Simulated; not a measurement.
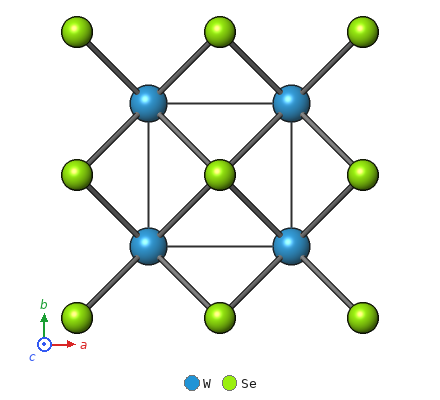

WSe (Pm-3m, No. 221): the geometry relaxed with DFT r2SCAN, scalar-relativistic, plane waves, PAW; the starting structure was generated, so it need not be a known form of this composition.

Space group Pm-3m (No. 221). a = 3.131 Å, b = 3.131 Å, c = 3.131 Å, α = 90.00°, β = 90.00°, γ = 90.00°
```json
{"atom": "W", "site": "1a", "symmetry": "m-3m", "x": "0.0000", "y": "0.0000", "z": "0.0000"}
{"atom": "Se", "site": "1b", "symmetry": "m-3m", "x": "0.5000", "y": "0.5000", "z": "0.5000"}
```

### What will a Z-contrast image along [001] show? Simulated incoherent Z contrast: every atom adds Z^1.7 spread by a probe of 1.30 Å full width; channelling and multiple scattering are left out. The probe carries 25 % of its weight in a tail 2.5 times as wide. Shot noise was added.

The columns repeat on a square net with a repeat of 3.13 Å (plane group p4mm). The brightest columns hold 1 W per repeat; in falling brightness follow 1 Se (about 25 %). Brightness is counted from the darkest point of the image. The closest visible columns (W and Se) are 2.21 Å apart in projection. Along the beam the structure repeats every 3.13 Å (by the cell; the image doesn't show it).

```tsv
column	atoms along the beam per repeat	peak brightness
W	1 W	100 %
Se	1 Se	25 %
```

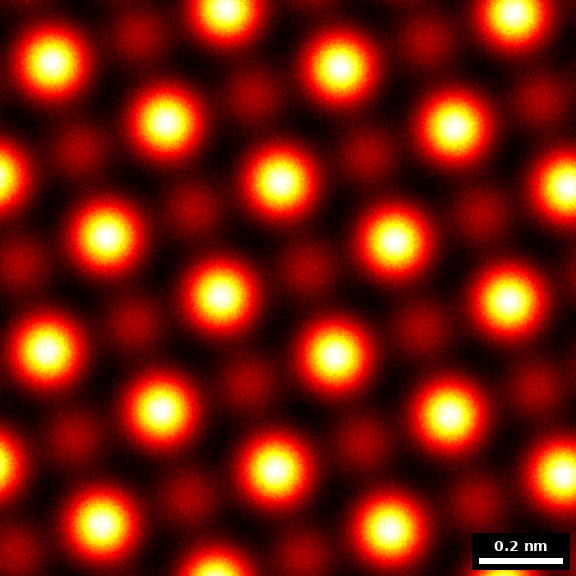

The simulated image.

Run time: the r2SCAN cell relaxation behind this (2 atoms in its input) took 26 s of wall time on one thread of Intel Xeon 6975P-C (Granite Rapids), with a peak memory of 0.54 GiB. The command was `dft run input.yaml --threads 1 --pin off --max-ram 2560MiB --backend cpu --events-out ev --progress --plain --runs-dir out`. The host was shared with other jobs. The program was a development build.
